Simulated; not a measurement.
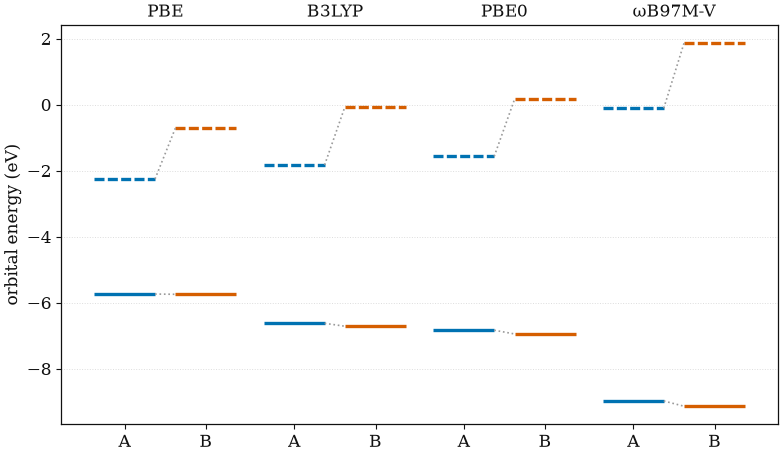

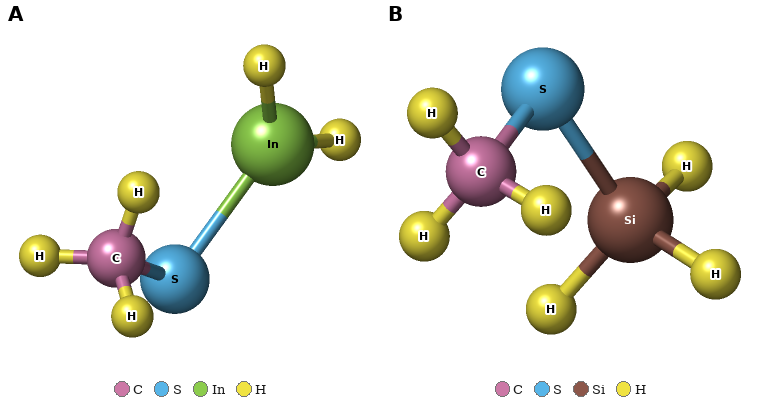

One change: A, CH₅InS (SMILES C[S][InH2]), becomes B, CH₆SSi (SMILES CS[SiH3]). InH₂ on S is replaced by SiH₃. HOMO (solid) and LUMO (dashed) computed in def2-TZVPP at PBE0-D4/def2-TZVP geometries, both minima by their frequencies, gas phase. Empty levels above zero depend strongly on the basis.

### What does the change do to HOMO and LUMO?

PBE: the HOMO hardly moves, the LUMO rises by 1.54 eV, and the separation goes from 3.49 to 5.04 eV. B3LYP: the HOMO falls by 0.09 eV, the LUMO rises by 1.77 eV, and the separation goes from 4.80 to 6.66 eV. PBE0: the HOMO falls by 0.11 eV, the LUMO rises by 1.73 eV, and the separation goes from 5.27 to 7.11 eV. ωB97M-V: the HOMO falls by 0.16 eV, the LUMO rises by 1.98 eV, and the separation goes from 8.87 to 11.01 eV.

### Do the functionals agree on the effect?

They agree on the direction for both levels; the HOMO shift lies between −0.16 and −0.01 eV and the LUMO shift between 1.54 and 1.98 eV, while the separations themselves differ by up to 6.0 eV between functionals.

Known limits of this run: core potentials past krypton; spin-orbit coupling is left out, and with In it can shift these values.
